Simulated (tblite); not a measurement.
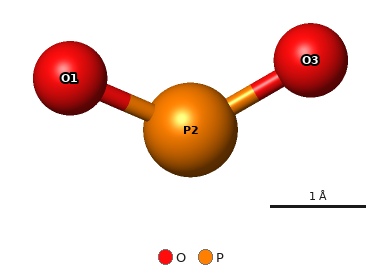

**Figure 1.** The input geometry (ball-and-stick view, seen at a tilt; atoms are numbered from 1 in the order of the input).

**Run report: PO2, frequency calculation**

The run: frequency calculation of PO2 (phosphorus dioxide), multiplicity 2, SMILES [O]P=O. Method and program: GFN2-xTB, U-SCC (tblite 0.8.0).

The geometry was optimised with GFN2-xTB.

### Input (job.py)
```python
import json
import numpy as np
from tblite.interface import Calculator
from tblite.interface import symbols_to_numbers
from ase.data import atomic_masses

symbols = list(map(str, np.loadtxt("geom.xyz", skiprows=2, usecols=0, dtype=str, ndmin=1)))
numbers = np.array(symbols_to_numbers(symbols))
positions = np.loadtxt("geom.xyz", skiprows=2, usecols=(1, 2, 3), ndmin=2) / 0.529177210903

tb = Calculator("GFN2-xTB", numbers, positions, charge=0, uhf=1)
tb.set("verbosity", 0)
tb.set("accuracy", 0.01)
tb.add("spin-polarization", 1.0)
res = tb.singlepoint()
h = 0.005  # bohr
n = positions.size
H, D = np.zeros((n, n)), np.zeros((n, 3))
for a in range(n):
    g, d = [], []
    for sign in (1, -1):
        x = positions.ravel().copy()
        x[a] += sign * h
        tb.update(x.reshape(-1, 3))
        y = tb.singlepoint()
        g.append(y.get('gradient').ravel())
        d.append(y.get('dipole'))
    H[a], D[a] = (g[0] - g[1]) / (2 * h), (d[0] - d[1]) / (2 * h)
mass = np.repeat(atomic_masses[numbers], 3)
H = (H + H.T) / 2 / np.sqrt(np.outer(mass, mass))
# project out translations and rotations
com = positions - atomic_masses[numbers] @ positions / atomic_masses[numbers].sum()
T = [np.tile(v, len(numbers)) for v in np.eye(3)] + [np.cross(com, v).ravel() for v in np.eye(3)]
U, sv, _ = np.linalg.svd((np.array(T) * np.sqrt(mass)).T)
Q = U[:, (sv > 1e-3 * sv.max()).sum():]
w, V = np.linalg.eigh(Q.T @ H @ Q)
freq = np.sign(w) * np.sqrt(np.abs(w)) * 5140.487
inten = (((Q @ V).T / np.sqrt(mass)) @ D) ** 2
inten = inten.sum(axis=1) * 974.88
print(f"E = {res.get('energy'):.8f} Eh, max gradient {np.abs(res.get('gradient')).max():.2e} Eh/bohr")
print("mode   frequency/cm^-1   IR/(km/mol)")
for i, (v, s) in enumerate(zip(freq, inten), 1):
    print(f"{i:4d} {v:14.2f} {s:14.3f}")
zpe = freq[freq > 0].sum() / 2 / 219474.63
print(f"imaginary modes: {(freq < -10).sum()}, zero-point energy {zpe:.6f} Eh = {zpe * 27.211386:.4f} eV")
out = {k: np.asarray(res.get(k)).tolist() for k in ("energy", "gradient", "charges", "dipole", "orbital-energies", "orbital-occupations")}
out.update(symbols=symbols, positions=(positions * 0.529177210903).tolist(), frequencies=freq.tolist(), intensities=inten.tolist(), zpe=zpe)
json.dump(out, open("results.json", "w"))
```

### File geom.xyz
```
3
start geometry
O      0.331946     1.226603     0.317832
P     -0.404310     0.077007    -0.212335
O      0.072364    -1.303610    -0.105497
```

Hardware: 1 thread of Arm Neoverse V1, 24 GiB of memory available, shared host.

Launched with:
```bash
python job.py
```

### Output
```
E = -10.63994936 Eh, max gradient 1.86e-05 Eh/bohr
mode   frequency/cm^-1   IR/(km/mol)
   1         441.63         36.013
   2        1135.27          8.700
   3        1257.32        212.906
imaginary modes: 0, zero-point energy 0.006457 Eh = 0.1757 eV
```

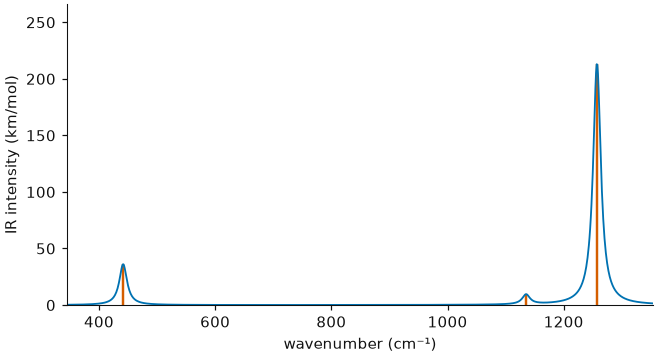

**Figure 2.** Harmonic infrared spectrum, unscaled: sticks (degenerate modes added up, dark ones marked on the axis) with a Lorentzian envelope of 16 cm⁻¹ full width, scaled to the tallest stick. 3 modes from 442 to 1257 cm⁻¹, none imaginary. The strongest line is at 1257 cm⁻¹ (213 km/mol). All modes, in cm⁻¹ (km/mol): 442 (36), 1135 (8.7), 1257 (213).

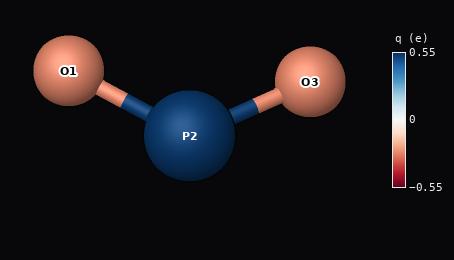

**Figure 3.** Mulliken charges, as the colour of each atom (ball-and-stick view, seen at a tilt; atoms are numbered from 1 in the order of the input). By element: O −0.26 and P +0.53 e.

### Key numbers

```csv
quantity,value
outcome,converged
total energy,−10.639949 hartree
basis functions,17
largest force,0.001 eV/Å
zero-point energy,0.006457 hartree
dipole moment,1.75 D
"wavenumbers, lowest and highest",442 and 1257 cm⁻¹
peak memory,0.069 GiB
```

Timing: the tblite run behind this (3 atoms in its input) took 0.22 s of wall time on one thread of Arm Neoverse V1. The machine was shared with other jobs, which can slow a run.
